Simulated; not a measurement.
**CrSi2P4 monolayer in a perpendicular field**

Aim: how the CrSi2P4 monolayer screens a field along its normal, and what the field does to its bands. A positive field points along +c.

Calculated with an electronic-structure code; plane-wave DFT, PBE-D3(BJ), built-in PAW.

### Step 1. The structure

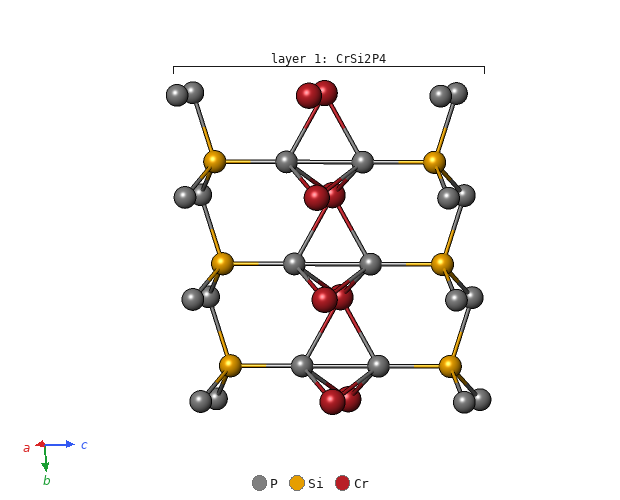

The cell as given, from the side, with the c axis across the page (phosphorus grey, silicon orange, chromium red). 1×3×1 cells are drawn. Bonds to atoms that aren't drawn are left out. Some periodic images of atoms are drawn too.

The cell holds 7 atoms: 4 P, 2 Si and 1 Cr. Cell: a = 3.480 Å, b = 3.480 Å, c = 46.552 Å, α = 90.0°, β = 90.0°, γ = 120.0°. Vacuum lies along c.

### Step 2. Relaxation

The starting cell is a guess, so the in-plane lattice and the atoms are relaxed first, with the slab cut off from its images along the normal.

input.yaml reads:

```yaml
crystal:
  lattice:
    - [3.48, 0.0, 0.0]
    - [-1.74, 3.0137684052, 0.0]
    - [0.0, 0.0, 46.5519100283]
  atoms:
    - { symbol: P, position: [0.0, 0.0, 0.4167390766] }
    - { symbol: Si, position: [0.3333333333, 0.6666666667, 0.4305824987] }
    - { symbol: P, position: [0.3333333333, 0.6666666667, 0.4759082436] }
    - { symbol: Cr, position: [0.0, 0.0, 0.5], spin: 1.0 }
    - { symbol: P, position: [0.3333333333, 0.6666666667, 0.5240917564] }
    - { symbol: Si, position: [0.3333333333, 0.6666666667, 0.5694175013] }
    - { symbol: P, position: [0.0, 0.0, 0.5832609234] }
  periodic: [true, true, false]
magnetization:
  spin_polarized: true
kpoints:
  mp_grid: { grid: [12, 12, 1] }
hamiltonian:
  xc: pbe
  dispersion: d3bj
scf:
  occupations: { method: fermi_dirac, width: 0.05 }
  convergence: { dr2_threshold: 1.0e-09 }
relax:
  f_tol: 0.004
  max_steps: 90
  cell: {}
output:
  write_potential: true
  write_density: true
  volumetric_format: npy
```

The run is started by

```
$ dft run input.yaml --threads 2 --pin off --max-ram 3072MiB --backend cpu --events-out ev --progress --plain --runs-dir out
```

Numbers of over 12 decimals in the logs are rounded to 6 here.

The program printed:

```text
Warning: relax.cell: scf.convergence.dr2_threshold = 1e-9 eV is looser than the 2.22130330985e-10 eV advised for a relaxation that steers and ends on the stress (1e-10 eV for each atom of the cell: 7, times the square of relax.cell.stress_2d_tol = 0.05 N/m over 17.8 Å (the atoms' height at the walk's start and 5 Å past either face), 2.817e-2 GPa, over a crystal's default 0.05). What an SCF threshold leaves in a stress goes as its square root, and in the free energy as the threshold itself, and one threshold admits the most on a small cell: [figures from the program's tests cut] Set scf.convergence.dr2_threshold to 2.22130330985e-10 eV or tighter. [rest of the remark cut]
Engine: dft, x86_64-unknown-linux-gnu
Pseudopotentials: kind: paw
Pseudopotential: P, paw, valence charge 5, recommended cutoff 420 eV (normal), P.paw
Pseudopotential: Si, paw, valence charge 4, recommended cutoff 420 eV (normal), Si.paw
Pseudopotential: Cr, paw, valence charge 14, recommended cutoff 420 eV (normal), Cr.paw
Functional definition: PBE
  parameter kappa = 0.804
  parameter beta = 0.066725
  exchange = pbe_x(kappa = kappa, mu = beta*pi^2/3)
  correlation = pbe_c(beta = beta)
Crystal: 7 atoms, lattice volume = 488.232 Å³
Basis set: ecut = 420 eV, 9533 PW (Γ), exchange–correlation on 48×48×640 points (8 copies of the dense FFT grid, shifted against one another)
Bands: 29, of which v1, the nominal top of the filled ones, is band 21 counted from 1 (20 counted from 0)
Symmetry: 12 space group operations
Space group: P-6m2 (ITA 187), of the structure as read, at distance tolerance 7.9e-5 Å
Magnetic group: BNS 187.209 (UNI 1439), of the structure as read, at distance tolerance 7.9e-5 Å
k-points: 19 of 144 (time reversal used)
Non-local potential: P, projectors of the file, l = 0: 2, l = 1: 2, l = 2: 2
Non-local potential: Si, projectors of the file, l = 0: 2, l = 1: 2, l = 2: 2
Non-local potential: Cr, projectors of the file, l = 0: 3, l = 1: 2, l = 2: 3, l = 3: 1
PAW form: soft (Blöchl's): semilocal exchange-correlation on the pseudo side does not see the compensation charge
PAW one-centre angular grid: P, 110 points (default); XC on 64 Gauss nodes
PAW one-centre angular grid: Si, 110 points (default); XC on 64 Gauss nodes
PAW one-centre angular grid: Cr, 590 points (default); XC on 64 Gauss nodes
Initial density: superposition of atomic densities (neutral atoms: chi_scale 0, normalization atom)
Starting moments: Σ|m| = 1 μB on 1 of 7 sites
Initial wavefunctions: pseudopotential atomic-orbital guess
Functional: x = pbe(κ = 0.804, μ = 0.219515), c = pbe(β = 0.066725)
SCF iter   1: F=—  HF=-7676.865043 eV  |F-HF|=—  |Δ(HF+E_count)|=         —  Δρ=2.94e-2 (↑2.94e-2 ↓2.34e-2)  dr2=1.46e1  dr2_m=9.27e-2  M=0.539 μB ∫|m|=0.789 μB  β_m=0.30  ethr=3.10e-3  ⟨swp⟩=17.6  Hψ=10652  notcnv=0
Mixer restart at iter 1: flushing history
preconditioner: auto → LDOS  [metal: Δε(μ)=0.033 eV  Ē_g=8.723 eV  σ=0.050 eV  W_gap=0.16  n_scr=26 (ndim 8)  ℏωp=9.8 eV  f_vac=0.737  D(μ)=1.93/eV (n_scr^D=12)]
spin=Collinear: LDOS preconditioning applied to the charge; magnetization (m = ρ↑ − ρ↓) channel mixes plain (no charge-response kernel on spin).
SCF iter   2: F=—  HF=-7674.176238 eV  |F-HF|=—  |Δ(HF+E_count)|=    2.69e0  Δρ=1.41e-2 (↑1.41e-2 ↓1.22e-2)  dr2=3.29e0  dr2_m=3.52e-2  M=0.577 μB ∫|m|=0.825 μB  β_m=0.43  ethr=3.10e-3  ⟨swp⟩=4.0  Hψ=2854  notcnv=0  defer=68
SCF iter   3: F=—  HF=-7673.504208 eV  |F-HF|=—  |Δ(HF+E_count)|=   6.72e-1  Δρ=4.13e-3 (↑3.75e-3 ↓4.13e-3)  dr2=1.87e-1  dr2_m=9.22e-3  M=0.594 μB ∫|m|=0.821 μB  β_m=0.57  ethr=3.10e-3  ⟨swp⟩=3.8  Hψ=2765  notcnv=0  defer=69
SCF iter   4: F=—  HF=-7673.511318 eV  |F-HF|=—  |Δ(HF+E_count)|=         —  Δρ=1.32e-3 (↑1.32e-3 ↓1.09e-3)  dr2=9.39e-3  dr2_m=4.25e-3  M=0.564 μB ∫|m|=0.751 μB  β_m=0.57  ethr=4.45e-4  ⟨swp⟩=4.1  Hψ=2593  notcnv=0  defer=61
SCF iter   5: F=—  HF=-7673.515189 eV  |F-HF|=—  |Δ(HF+E_count)|=   3.87e-3  Δρ=6.29e-4 (↑2.85e-4 ↓6.29e-4)  dr2=7.05e-4  dr2_m=7.05e-4  M=0.577 μB ∫|m|=0.754 μB  β_m=0.71  ethr=2.24e-5  ⟨swp⟩=3.4  Hψ=2557  notcnv=0  defer=61
SCF iter   6: F=—  HF=-7673.516575 eV  |F-HF|=—  |Δ(HF+E_count)|=   1.39e-3  Δρ=1.95e-4 (↑1.95e-4 ↓1.78e-4)  dr2=6.45e-4  dr2_m=1.20e-4  M=0.581 μB ∫|m|=0.749 μB  β_m=0.69  ethr=1.68e-6  ⟨swp⟩=3.1  Hψ=2352  notcnv=0  defer=61
SCF iter   7: F=—  HF=-7673.516581 eV  |F-HF|=—  |Δ(HF+E_count)|=   6.10e-6  Δρ=5.84e-5 (↑5.84e-5 ↓5.63e-5)  dr2=2.79e-5  dr2_m=1.21e-5  M=0.583 μB ∫|m|=0.748 μB  β_m=0.70  ethr=1.53e-6  ⟨swp⟩=2.9  Hψ=1992  notcnv=0  defer=61
SCF iter   8: F=—  HF=-7673.516550 eV  |F-HF|=—  |Δ(HF+E_count)|=   3.10e-5  Δρ=2.32e-5 (↑2.32e-5 ↓1.73e-5)  dr2=2.92e-6  dr2_m=1.30e-6  M=0.585 μB ∫|m|=0.747 μB  β_m=0.74  ethr=6.64e-8  ⟨swp⟩=3.2  Hψ=2382  notcnv=0  defer=61
SCF iter   9: F=—  HF=-7673.516559 eV  |F-HF|=—  |Δ(HF+E_count)|=   8.67e-6  Δρ=4.86e-6 (↑4.86e-6 ↓3.62e-6)  dr2=7.18e-8  dr2_m=5.10e-8  M=0.585 μB ∫|m|=0.747 μB  β_m=0.76  ethr=6.95e-9  ⟨swp⟩=2.9  Hψ=2307  notcnv=0  defer=61
SCF iter  10: F=—  HF=-7673.516559 eV  |F-HF|=—  |Δ(HF+E_count)|=   6.55e-7  Δρ=1.74e-6 (↑1.74e-6 ↓1.66e-6)  dr2=5.93e-9  dr2_m=1.19e-8  M=0.585 μB ∫|m|=0.747 μB  β_m=0.88  ethr=1.71e-10  ⟨swp⟩=3.8  Hψ=2733  notcnv=0  defer=61
SCF iter  11: F=—  HF=-7673.516559 eV  |F-HF|=—  |Δ(HF+E_count)|=   1.13e-7  Δρ=7.19e-7 (↑7.19e-7 ↓6.40e-7)  dr2=1.16e-9  dr2_m=1.88e-9  M=0.585 μB ∫|m|=0.747 μB  β_m=0.94  ethr=1.41e-11  ⟨swp⟩=3.2  Hψ=2434  notcnv=0  defer=61
SCF iter  12: F=-7673.516559 eV  HF=-7673.516559 eV  |F-HF|=3.05e-9  |Δ(HF+E_count)|=   1.04e-8  Δρ=1.65e-7 (↑1.65e-7 ↓1.44e-7)  dr2=3.72e-10  dr2_m=3.88e-11  M=0.585 μB ∫|m|=0.747 μB  ethr=2.38e-12  ⟨swp⟩=8.8  Hψ=8814  notcnv=0
SCF 1 converged in 12 iterations: F = -7673.516559 eV  dr2 = 3.72e-10
  greatest PAW one-centre occupation: 1.000 electrons in one spin orbital (limit 2), on the Cr atom at site 3 (counted from 0), in its partial waves of l = 0
relax step   1: F+E_penalty+E_count = -7673.51655938 eV  Δ(F+E_penalty+E_count) = +0.000e0 eV  max|allowed force component| = 3.472e0 eV/Å  Δτ_max = 0.0000 Å  P = +10.655 N/m  Ω = 488.232 Å³  fix = [c, alpha, beta]  reactions: c +0.000 N/m  (12 SCF iters, accepted)
Crystal: 7 atoms, lattice volume = 490.032 Å³
Basis set: ecut = 420 eV, 9569 PW (Γ), exchange–correlation on 48×48×640 points (8 copies of the dense FFT grid, shifted against one another)
Initial density: handed on by an earlier stage of this run
Starting moments: Σ|m| = 1 μB on 1 of 7 sites; this step starts from the density that it was given
[...]
Initial wavefunctions: pseudopotential atomic-orbital guess (no wavefunctions were taken with the density)
iter 1 solved again at ethr=1.70e-7 eV; its pass at ethr=3.10e-3 eV (dr2=7.13e-5 eV) is discarded
SCF iter   1: F=—  HF=-7675.946438 eV  |F-HF|=—  |Δ(HF+E_count)|=         —  Δρ=1.56e-5 (↑1.56e-5 ↓1.56e-5)  dr2=3.95e-6  dr2_m=9.32e-15  M=0.000 μB ∫|m|=0.000 μB  β_m=0.65  ethr=1.70e-7  ⟨swp⟩=5.8  Hψ=15022  notcnv=0
preconditioner: auto → Resta (q_TF=auto, 1.833 Å⁻¹)  ε∞=2.7  [insulator: Δε(μ)=0.431 eV  Ē_g=7.817 eV  σ=0.050 eV  W_gap=0.97  n_scr=26 (ndim 8)  ℏωp=10.1 eV  f_vac=0.712  D(μ)=0.04/eV (n_scr^D=0)  ε∞_Penn≈2.7  vacuum switching on, ρ_ref=4.4e-3 e/Å³]
spin=Collinear: Resta preconditioning applied to the charge; magnetization (m = ρ↑ − ρ↓) channel mixes plain (no charge-response kernel on spin).
SCF iter   2: F=—  HF=-7675.946389 eV  |F-HF|=—  |Δ(HF+E_count)|=   4.91e-5  Δρ=8.02e-6 (↑8.01e-6 ↓8.02e-6)  dr2=1.52e-6  dr2_m=1.35e-14  M=-0.000 μB ∫|m|=0.000 μB  β_m=0.40  ethr=9.40e-9  ⟨swp⟩=3.6  Hψ=2444  notcnv=0
SCF iter   3: F=—  HF=-7675.946390 eV  |F-HF|=—  |Δ(HF+E_count)|=   1.11e-6  Δρ=3.91e-6 (↑3.91e-6 ↓3.91e-6)  dr2=4.14e-8  dr2_m=3.65e-14  M=-0.000 μB ∫|m|=0.000 μB  β_m=0.51  ethr=3.62e-9  ⟨swp⟩=2.1  Hψ=1793  notcnv=0
SCF iter   4: F=—  HF=-7675.946391 eV  |F-HF|=—  |Δ(HF+E_count)|=   8.03e-7  Δρ=1.85e-6 (↑1.85e-6 ↓1.85e-6)  dr2=1.67e-7  dr2_m=5.51e-15  M=-0.000 μB ∫|m|=0.000 μB  β_m=0.51  ethr=9.85e-11  ⟨swp⟩=4.2  Hψ=2754  notcnv=0
SCF iter   5: F=—  HF=-7675.946392 eV  |F-HF|=—  |Δ(HF+E_count)|=   3.12e-7  Δρ=1.37e-6 (↑1.37e-6 ↓1.37e-6)  dr2=5.05e-8  dr2_m=4.22e-15  M=-0.000 μB ∫|m|=0.000 μB  β_m=0.58  ethr=9.85e-11  ⟨swp⟩=2.7  Hψ=2040  notcnv=0
SCF iter   6: F=—  HF=-7675.946392 eV  |F-HF|=—  |Δ(HF+E_count)|=   3.15e-7  Δρ=4.16e-7 (↑4.16e-7 ↓4.16e-7)  dr2=9.32e-9  dr2_m=3.90e-15  M=-0.000 μB ∫|m|=0.000 μB  β_m=0.68  ethr=9.85e-11  ⟨swp⟩=3.3  Hψ=2194  notcnv=0
SCF iter   7: F=—  HF=-7675.946392 eV  |F-HF|=—  |Δ(HF+E_count)|=   3.63e-8  Δρ=1.07e-7 (↑1.07e-7 ↓1.07e-7)  dr2=1.64e-10  dr2_m=3.49e-15  M=0.000 μB ∫|m|=0.000 μB  β_m=0.75  ethr=2.22e-11  ⟨swp⟩=3.7  Hψ=2491  notcnv=0
SCF iter   8: F=—  HF=-7675.946392 eV  |F-HF|=—  |Δ(HF+E_count)|=  8.73e-11  Δρ=6.52e-8 (↑6.46e-8 ↓6.52e-8)  dr2=1.04e-10  dr2_m=7.13e-16  M=-0.000 μB ∫|m|=0.000 μB  β_m=0.82  ethr=1.00e-12  ⟨swp⟩=3.2  Hψ=2293  notcnv=0
SCF iter   9: F=-7675.946392 eV  HF=-7675.946392 eV  |F-HF|=4.37e-11  |Δ(HF+E_count)|=  2.26e-10  Δρ=5.27e-8 (↑5.27e-8 ↓5.26e-8)  dr2=8.64e-11  dr2_m=3.98e-17  M=-0.000 μB ∫|m|=0.000 μB  ethr=1.00e-12  ⟨swp⟩=10.3  Hψ=8358  notcnv=0
the starting moments were not kept: the SCF closed with an absolute magnetisation of 6.1e-9 μB, where they sum to 1 μB in size (1 site). That is at most 0.1 of that sum. Measured as dr2_m measures the in/out step, that magnetisation stands 1.6e-18 eV from none, at or under the dr2_threshold of 1.0e-9 eV: it is no larger than a step whose dr2_m would equal this threshold.
SCF 9 converged in 9 iterations: F = -7675.946392 eV  dr2 = 8.64e-11
relax step   9: F+E_penalty+E_count = -7675.94639196 eV  Δ(F+E_penalty+E_count) = +9.467e-4 eV  max|allowed force component| = 3.840e-3 eV/Å  Δτ_max = 0.0000 Å  P = -0.033 N/m  Ω = 457.075 Å³  fix = [c, alpha, beta]  reactions: c +0.000 N/m  stress off target by 3.34e-2 N/m on what of the cell is left free  SCF on the basis re-selected at this cell (its energy is not comparable with the rows above)  (9 SCF iters)
basis re-selected at this cell: Δ(F+E_penalty+E_count) = +9.467e-4 eV, ΔP = -0.019 N/m vs the last step (what re-selecting the basis moved, of the pressure what is left beyond the Pulay correction that the steps carried, after the strain that the cell walked since its last selection, with what the two solves' SCF thresholds leave and, on support functions, any second-order correction that the steps lacked; it is no m [...]
WARN: The output density's exchange-correlation potential varies sharply where the density is thin. Do not read a vacuum level from v_tot or v_xc, or from such a field of the output density. On a cell that repeats whose density bears no net charge and no dipole along the vacuum's axis use v_es (v_loc + v_h of the components); under efield.dipole_correction with no amplitude use v_es + v_field, which holds any externa [...]
SCF converged after 9 iterations
Magnetization: -0.0000 μB (21.0000 up, 21.0000 down)
Absolute magnetization: 0.0000 μB (∫|ρ↑−ρ↓|, with the PAW one-centre terms)
Spin contamination: 0.0000 ħ² per cell (⟨S²⟩ above its minimum at these occupations)
Per-site moments (μB) at R_I (Å): [(-1.3480336748239072e-10, 0.914909), (1.6858583552377667e-10, 0.914909), (2.811852166949464e-10, 0.927172), (-9.740087464384831e-10, 0.967814), (2.811852151675896e-10, 0.927172), (1.6858582972947143e-10, 0.914909), (-1.3480335197129602e-10, 0.914909)]
Free energy (F): -7675.946392 eV
Harris-Foulkes:  -7675.946392 eV  (|F-HF|=4.37e-11)
Internal energy: -7675.945768 eV  (E = F + TS)
E sigma→0 (E₀):  -7675.946080 eV
Entropy (-TS):   -0.000624 eV (-0.089 meV/atom)
Fermi energy:    -5.188167 eV
--- Per-component energies (eV) ---
  E_band       = -797.895419
  E_kinetic    = 712.795672
  E_local      = -138466.820924  (includes V_loc(G=0)·N_el)
  E_nonlocal   = 266.346713
  E_hartree    = 68741.765366
  E_xc         = -499.067722
  E_vxc        = -518.700287  (∫ρ·V_xc dr)
  E_paw        = -4498.369164  (= ΣΔE_a)
  E_vpaw       = -275.049074  (= ΣTr[D̂ρ^β])
  E_aug_tail   = 0.000399  (compensation charges beyond the density's cutoff)
  E_ewald      = 66069.758441
  E_disp       = -2.354548  (pairwise vdW)
  E_smearing   = -0.000624  (= −TS)
  E_closure    = -0.000000  (closes the sum)
  Σ components = -7675.946392   (vs F -7675.946392, Δ=0.00e0)
--- Forces (eV/Å), atoms counted from 1 ---
  atom   1  P      0.00000000    -0.00000000    -0.00268843
  atom   2  Si    -0.00000000     0.00000000     0.00384006
  atom   3  P      0.00000000    -0.00000000     0.00338036
  atom   4  Cr    -0.00000000     0.00000000     0.00000000
  atom   5  P      0.00000000    -0.00000000    -0.00338036
  atom   6  Si    -0.00000000     0.00000000    -0.00384006
  atom   7  P      0.00000000    -0.00000000     0.00268843
  max |Σ_I F_I| component: 3.89e-16 eV/Å
--- 2D stress c σ (N/m, compression-positive) ---
       -0.033409       0.000000       0.000000
        0.000000      -0.033409       0.000000
        0.000000       0.000000       0.000000
  P = ½ c Tr σ = -0.0334 N/m
--- Band table (eV; the first three rows and the last of 38) ---
  k-point 0 ↑: bands = [... 17 lower, -5.8007, -5.7554, -5.7554, -5.4370, -2.5484, -2.5484, -2.3774, -2.3774, ... 4 higher]
  k-point 1 ↑: bands = [... 17 lower, -6.0674, -6.0213, -5.9542, -5.4307, -2.8623, -2.7632, -2.4633, -2.4357, ... 4 higher]
  k-point 2 ↑: bands = [... 17 lower, -6.4931, -6.3526, -6.2100, -5.5543, -3.4328, -3.3380, -2.8323, -2.2495, ... 4 higher]
  k-point 18 ↓: bands = [... 17 lower, -8.0378, -6.9558, -6.3394, -5.5276, -4.9996, -4.2219, -4.1045, -3.2739, ... 4 higher]
  the weakly bound empty levels are not read free of the cell's end (no_gap_told)
--- Relaxed structure (8 steps of the walk, 8 accepted, 1 SCFs on fresh bases) ---
  F+E_penalty+E_count = -7675.94639196 eV   max|allowed force component| = 3.840e-3 eV/Å   (the final SCF, on the basis selected at the relaxed cell)
  cell:  # Å, volume = 457.0747 Å³
    - [3.367127, 0.0, 0.0]
    - [-1.683564, 2.916018, 0.0]
    - [0.0, 0.0, 46.5519100283]
  atoms:
    - { symbol: P, position: [1.0573552618554987e-17, -5.135725556199063e-17, 0.400561] }
    - { symbol: Si, position: [0.333333, 0.666667, 0.423498] }
    - { symbol: P, position: [0.333333, 0.666667, 0.471782] }
    - { symbol: Cr, position: [1.0573552618554987e-17, -5.135725556199063e-17, 0.500000] }
    - { symbol: P, position: [0.333333, 0.666667, 0.528218] }
    - { symbol: Si, position: [0.333333, 0.666667, 0.576502] }
    - { symbol: P, position: [1.0573552618554987e-17, -5.135725556199063e-17, 0.599439] }
```

Wall time 3.8 min (2 threads of Intel Xeon Platinum 8375C at 2.90GHz (Ice Lake), shared host); peak memory 1 GiB; 7.6 min of CPU time.

The steps of the relaxation:

```
step  energy less that of the first step (eV)  largest force component (eV/Å)  volume (Å³)
   1                                   0.0000                          3.4721       488.23
   2                                  -1.1278                          2.3174       490.03
   3                                  -1.8113                          0.8150       486.41
   4                                  -2.2760                          0.5610       477.80
   5                                  -2.4225                          0.3412       453.47
   6                                  -2.4302                          0.0868       456.73
   7                                  -2.4307                          0.0156       457.35
   8                                  -2.4308                          0.0038       457.07
  9*                                  -2.4298                          0.0038       457.07
```

Relaxation steps marked * repeat the geometry before them on a plane-wave basis chosen anew for their cell, so energy and pressure can jump there.

The run keeps the 12 symmetry operations that it works with, so distortions that break them were not tested.

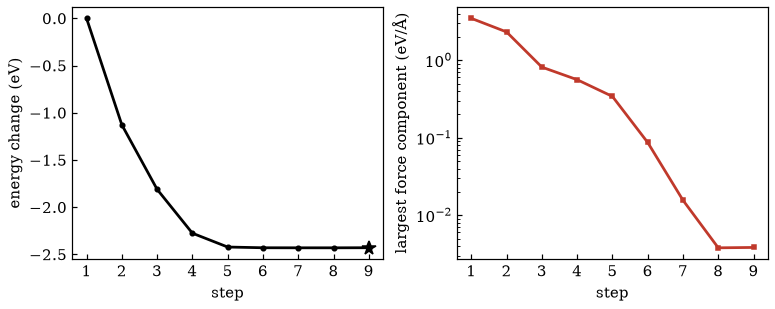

Energy and largest force along the relaxation. Stars mark steps on a basis chosen anew.

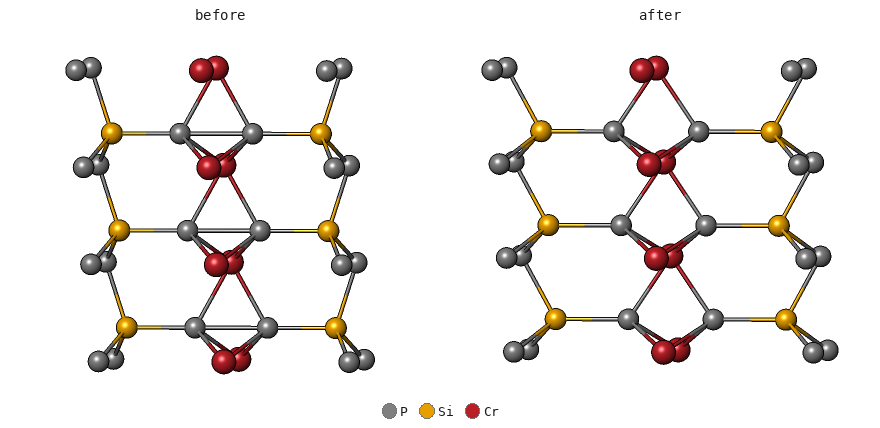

Before and after, at one scale. Bonds to atoms that aren't drawn are left out.

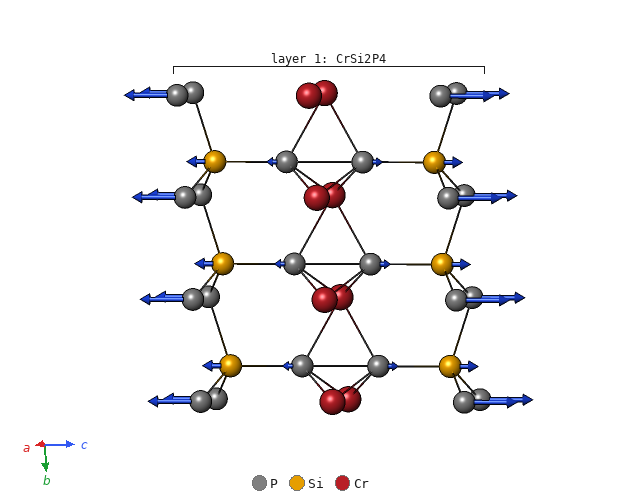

Displacements in the relaxation, exaggerated, measured against the changing cell; the longest in the cell stands for 0.75 Å. Bonds to atoms that aren't drawn are left out. 1×3×1 cells are drawn. Some periodic images of atoms are drawn too.

```
cell as run  before  after  change
      a (Å)   3.480  3.367  -3.2 %
      b (Å)   3.480  3.367  -3.2 %
```

The atoms that moved most (Å, along periodic axes as changes of fractional coordinates times the final cell, across vacuum about the mean position):

```
atom     dx     dy      dz  length
  P1  0.000  0.000  -0.753   0.753
  P7  0.000  0.000   0.753   0.753
 Si2  0.000  0.000  -0.330   0.330
 Si6  0.000  0.000   0.330   0.330
  P3  0.000  0.000  -0.192   0.192
  P5  0.000  0.000   0.192   0.192
```

Numbers from this step:

```
energy at zero smearing : -7675.9461 eV
```

The lattice constant a goes from 3.480 to 3.367 Å.

(Part 1 of 2 ends here.)

[Logs are printed without paths, hosts, clocks, repeated set-up lines and the standing remarks that a program may print on its own settings, such as how far it seeks lower states.]

[Hosts, paths, dates, database ids (printed as entryN), source tags and the programs' standing remarks are cut or masked in the printed files.]

[Maps of the electrostatic potential energy from the program leave out the sawtooth potential of an applied field or a dipole correction, so their vacuum need not be flat; planar profiles and work functions include it.]
